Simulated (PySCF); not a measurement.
**Geometry relaxation of C2H5O2**

The run: geometry relaxation of C2H5O2, multiplicity 2. Method and program: PBE0-D3(BJ)/def2-SVP geometry optimisation, gas phase (PySCF 2.14.0).

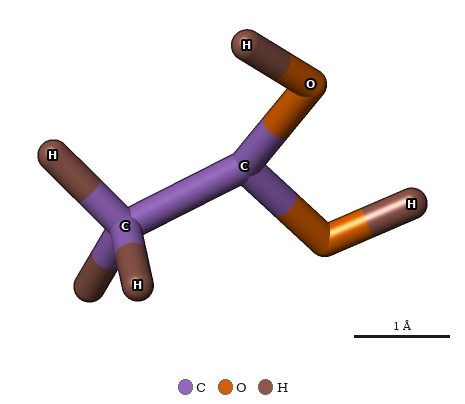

The starting structure (stick view, seen at a tilt). Bond lengths as drawn: C–C 1.47 Å, C–H 1.08 to 1.10 Å, C–O 1.35 to 1.43 Å and H–O 0.99 to 1.00 Å.

Key numbers

```csv
quantity,value
outcome,converged
total energy,−229.192415 hartree
⟨S²⟩,0.753
dipole moment,1.58 D
point group,C1
hardware,"1 CPU thread, shared host"
wall time,29 s
peak memory,0.43 GiB
```

Input file
```
{"job": {"xc": "PBE0", "basis": "def2-SVP", "d3": "d3bj", "grid": 2, "kind": "geom", "shake": 0.01}, "charge": 0, "multiplicity": 2}
C     -0.366235    -0.225848     0.290408
C      1.042037    -0.032195    -0.097111
O     -1.236719     0.913904     0.319642
O     -0.990246    -1.293629    -0.243026
H      1.553280     0.614205     0.606966
H      1.158063     0.408370    -1.100691
H      1.533071    -1.005450    -0.088818
H     -0.678537     1.697733     0.541368
H     -1.970466    -1.100236    -0.237288
```

The first line tells a small driver script what to run in PySCF; the rest is the geometry in Å.

Run as:
```bash
OMP_NUM_THREADS=1 python <driver script> task.json out
```

Output
```
step   0  E = -229.18621339  max force = 0.036097
step   1  E = -229.18980600  max force = 0.017174
step   2  E = -229.19140151  max force = 0.002268
step   3  E = -229.19189875  max force = 0.003310
step   4  E = -229.19218004  max force = 0.001773
step   5  E = -229.19234956  max force = 0.001304
step   6  E = -229.19240409  max force = 0.000875
step   7  E = -229.19241475  max force = 0.000270
optimisation converged
```

Trajectory as extended XYZ (Å, eV, eV/Å), 8 frames, from step=0 to step=7
```
9
Properties=species:S:1:pos:R:3:forces:R:3 step=0 energy=-6236.47452
C    -0.3662   -0.2258    0.2904   -1.3782   1.4980   0.6147
C     1.0420   -0.0322   -0.0971   -0.1687  -0.1117  -0.2514
O    -1.2367    0.9139    0.3196    1.8562  -0.5153  -0.0063
O    -0.9902   -1.2936   -0.2430   -1.6464   0.2232  -0.3087
H     1.5533    0.6142    0.6070    0.3067   0.3322   0.3970
H     1.1581    0.4084   -1.1007   -0.0159   0.0324  -0.2907
H     1.5331   -1.0054   -0.0888    0.2234  -0.2209  -0.0290
H    -0.6785    1.6977    0.5414   -0.7165  -0.9423  -0.2077
H    -1.9705   -1.1002   -0.2373    1.5395  -0.2956   0.0820
9
Properties=species:S:1:pos:R:3:forces:R:3 step=1 energy=-6236.57228
C    -0.4441   -0.0780    0.3306    0.1212   0.0010  -0.0701
C     0.8958   -0.4914   -0.1806    0.0122   0.1704  -0.0054
O    -0.6105    1.2800    0.4173   -0.5252   0.0801  -0.0766
O    -1.5381   -0.6512   -0.2399    0.8831  -0.4312  -0.1233
H     1.6633   -0.0359    0.4692    0.0334  -0.1320  -0.0798
H     1.0634   -0.1105   -1.2105   -0.0368  -0.0616   0.0108
H     1.0572   -1.5730   -0.1836   -0.1153  -0.1689   0.0436
H     0.2156    1.6835    0.6777    0.2754   0.1363   0.1719
H    -2.2573   -0.0467   -0.0895   -0.6480   0.4060   0.1290
9
Properties=species:S:1:pos:R:3:forces:R:3 step=2 energy=-6236.61570
C    -0.4251   -0.0460    0.3214    0.0374   0.1166   0.0958
C     0.9049   -0.4909   -0.1862   -0.0116   0.0856  -0.0006
O    -0.6315    1.3122    0.4195   -0.0116  -0.0570  -0.1163
O    -1.4953   -0.6486   -0.2557   -0.0154   0.0939  -0.0490
H     1.7071   -0.0678    0.4393    0.0087  -0.0319  -0.0289
H     1.0692   -0.1520   -1.2299   -0.0015  -0.0288  -0.0062
H     1.0050   -1.5840   -0.1613   -0.0861  -0.0146   0.0101
H     0.1731    1.7341    0.7373   -0.0277  -0.0484   0.0651
H    -2.2620   -0.0803   -0.0936    0.1078  -0.1155   0.0300
9
Properties=species:S:1:pos:R:3:forces:R:3 step=3 energy=-6236.62923
C    -0.4131   -0.0208    0.3145    0.0018   0.0727   0.0498
C     0.9081   -0.4857   -0.1891    0.0465  -0.0625   0.0018
O    -0.6350    1.3339    0.3982    0.1011   0.0198  -0.0775
O    -1.4641   -0.6392   -0.2763   -0.1702   0.0592  -0.0277
H     1.7330   -0.0851    0.4192   -0.0005   0.0153   0.0017
H     1.0713   -0.1812   -1.2432   -0.0064   0.0051   0.0068
H     0.9572   -1.5828   -0.1414    0.0078   0.0203  -0.0160
H     0.1401    1.7509    0.7903   -0.0701  -0.0352   0.0395
H    -2.2522   -0.1131   -0.0814    0.0901  -0.0946   0.0215
9
Properties=species:S:1:pos:R:3:forces:R:3 step=4 energy=-6236.63688
C    -0.4054    0.0020    0.2955   -0.0316  -0.0118   0.0407
C     0.9136   -0.4870   -0.1932   -0.0147  -0.0891  -0.0150
O    -0.6246    1.3572    0.3630    0.0912   0.0201  -0.0678
O    -1.4520   -0.6246   -0.2965   -0.0749   0.0357  -0.0059
H     1.7475   -0.0963    0.4081   -0.0132   0.0397   0.0142
H     1.0818   -0.2064   -1.2525    0.0085   0.0227   0.0036
H     0.9327   -1.5844   -0.1285    0.0446   0.0227  -0.0163
H     0.1047    1.7604    0.8461   -0.0438  -0.0170   0.0248
H    -2.2529   -0.1440   -0.0513    0.0338  -0.0229   0.0217
9
Properties=species:S:1:pos:R:3:forces:R:3 step=5 energy=-6236.64150
C    -0.4012    0.0151    0.2790   -0.0460  -0.0671  -0.0366
C     0.9160   -0.4930   -0.1973   -0.0209  -0.0570  -0.0105
O    -0.6039    1.3733    0.3228    0.0532   0.0430  -0.0060
O    -1.4505   -0.6078   -0.3125   -0.0046  -0.0097   0.0282
H     1.7478   -0.0974    0.4035   -0.0027   0.0297   0.0099
H     1.0919   -0.2230   -1.2579    0.0036   0.0234   0.0078
H     0.9290   -1.5894   -0.1223    0.0380   0.0114  -0.0025
H     0.0690    1.7600    0.8925   -0.0093   0.0084   0.0101
H    -2.2528   -0.1610   -0.0170   -0.0112   0.0180  -0.0004
9
Properties=species:S:1:pos:R:3:forces:R:3 step=6 energy=-6236.64298
C    -0.4036    0.0115    0.2750   -0.0122  -0.0450  -0.0099
C     0.9151   -0.4967   -0.1983   -0.0199  -0.0071  -0.0090
O    -0.5949    1.3724    0.3141   -0.0003   0.0130  -0.0132
O    -1.4585   -0.6080   -0.3101    0.0398   0.0053   0.0186
H     1.7400   -0.0891    0.4048   -0.0005   0.0081   0.0002
H     1.0928   -0.2212   -1.2572    0.0033   0.0072   0.0014
H     0.9426   -1.5923   -0.1231    0.0104   0.0000   0.0038
H     0.0681    1.7547    0.8981    0.0002  -0.0019   0.0089
H    -2.2563   -0.1546   -0.0126   -0.0207   0.0203  -0.0008
9
Properties=species:S:1:pos:R:3:forces:R:3 step=7 energy=-6236.64327
C    -0.4042    0.0080    0.2760   -0.0029  -0.0139  -0.0081
C     0.9145   -0.4983   -0.1988    0.0015   0.0056  -0.0037
O    -0.5925    1.3699    0.3117   -0.0032   0.0111   0.0000
O    -1.4610   -0.6090   -0.3064    0.0057  -0.0047   0.0092
H     1.7372   -0.0838    0.4031    0.0014  -0.0020  -0.0020
H     1.0906   -0.2209   -1.2575   -0.0017  -0.0015   0.0004
H     0.9503   -1.5934   -0.1221   -0.0011  -0.0016   0.0033
H     0.0672    1.7508    0.9004   -0.0007   0.0018   0.0067
H    -2.2566   -0.1464   -0.0156    0.0011   0.0052  -0.0058
```

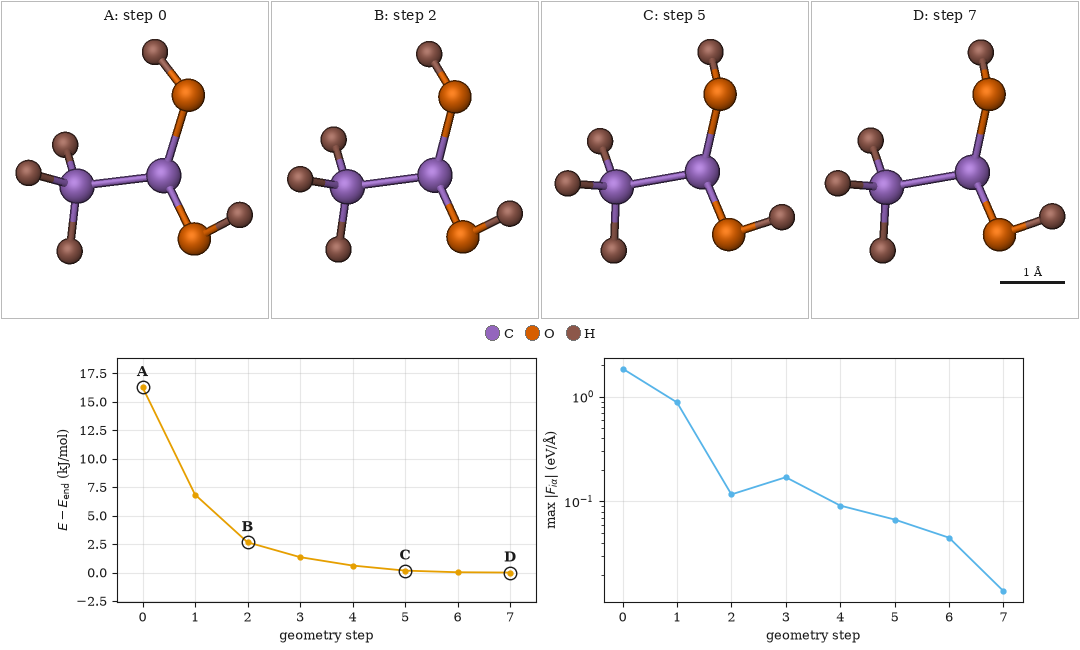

Frames of the relaxation (ball-and-stick view, seen at a tilt) above the curves, on which the letters mark them (steps are counted from 0).

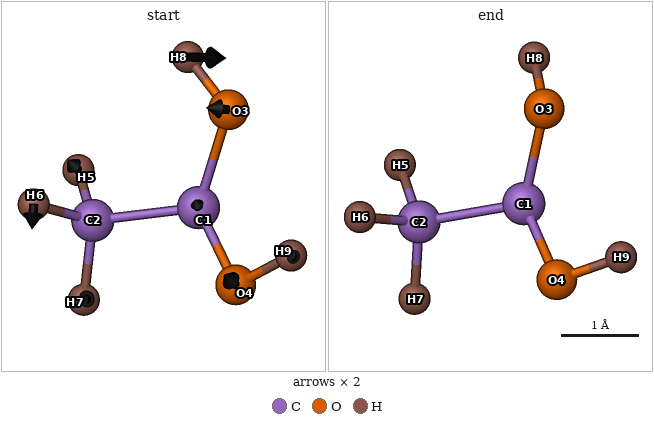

Before (left) and after (right) the relaxation, at one scale (ball-and-stick view, seen at a tilt). The black arrows give the displacements, magnified 2 times. H8 moves most after the best rigid fit: 0.29 Å. By element the largest moves are H 0.29 Å, O 0.16 Å, C 0.08 Å. Among the contacts that change: C1–O3 1.434 → 1.375 Å, O4–H9 0.999 → 0.965 Å, O3–H8 0.987 → 0.963 Å, C1–C2 1.473 → 1.490 Å. Among the angles that change: C2–C1–O4 116.3° → 113.5°, C1–C2–H7 108.1° → 110.2°, C1–C2–H6 113.1° → 111.1°. After 7 geometry steps the energy has fallen by 16.3 kJ/mol. Largest force component: 1.9 eV/Å at the start, 0.014 eV/Å at the end. (Atoms are counted from 1 in the order of the input.)

Hardware: one thread of Arm Neoverse V2. The machine was shared with other jobs.
